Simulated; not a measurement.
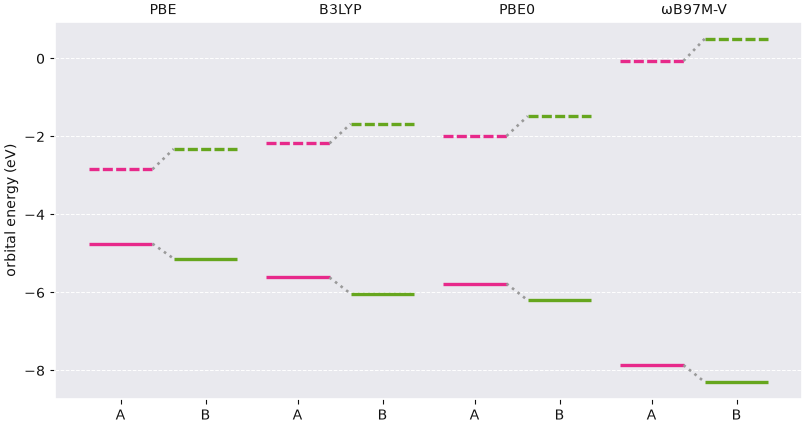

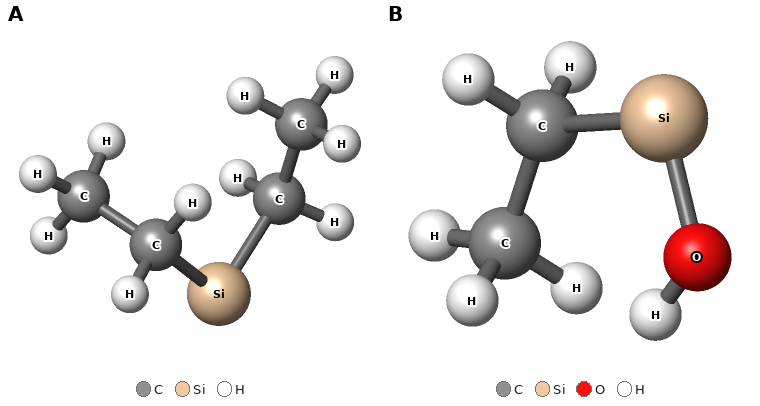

One change: A, C₄H₁₀Si (SMILES CC[Si]CC), becomes B, C₂H₆OSi (SMILES CC[Si]O). C₂H₅ on Si is replaced by OH. HOMO (solid) and LUMO (dashed) computed in def2-TZVPP at PBE0-D4/def2-TZVP geometries, both minima by their frequencies, gas phase. Empty levels above zero depend strongly on the basis.

**What does the change do to HOMO and LUMO?**

PBE: the HOMO falls by 0.38 eV, the LUMO rises by 0.52 eV, and the separation goes from 1.91 to 2.81 eV. B3LYP: the HOMO falls by 0.42 eV, the LUMO rises by 0.50 eV, and the separation goes from 3.44 to 4.36 eV. PBE0: the HOMO falls by 0.43 eV, the LUMO rises by 0.51 eV, and the separation goes from 3.79 to 4.72 eV. ωB97M-V: the HOMO falls by 0.43 eV, the LUMO rises by 0.57 eV, and the separation goes from 7.80 to 8.80 eV.

**Do the functionals agree on the effect?**

They agree on the direction for both levels; the HOMO shift lies between −0.43 and −0.38 eV and the LUMO shift between 0.50 and 0.57 eV, while the separations themselves differ by up to 6.0 eV between functionals.

Note: one conformer of each flexible molecule.
